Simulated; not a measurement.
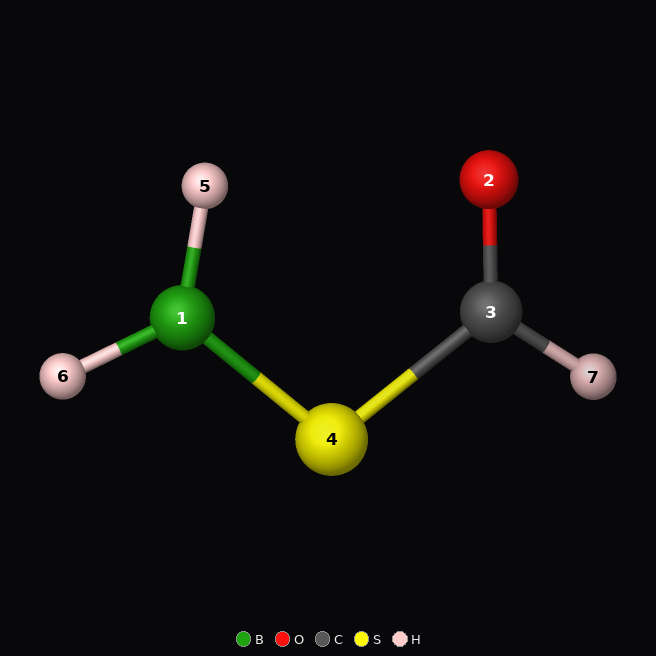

Numbered structure. Computed geometry: PBE-D4/def2-SVP optimisation. No frequency run is at hand to confirm it as a minimum.

What is the geometry at S4?

S4 has 2 neighbours (B1 at 1.79, C3 at 1.85 Å); the arrangement is bent.

What is the geometry at B1?

B1 has 3 neighbours (S4 at 1.79, H5 at 1.21, H6 at 1.21 Å); the arrangement is trigonal planar.

How are the neighbours of atom 3 arranged?

C3 has 3 neighbours (O2 at 1.20, S4 at 1.85, H7 at 1.12 Å); the arrangement is trigonal planar.

What is the dihedral angle O2–C3–S4–B1?

0° in size, that is syn (eclipsed).

The calculation behind this (7 atoms in its input) took 17 s of wall time on 2 threads of Arm Neoverse V2. The host was shared, so the time is rough. The program was a development build.
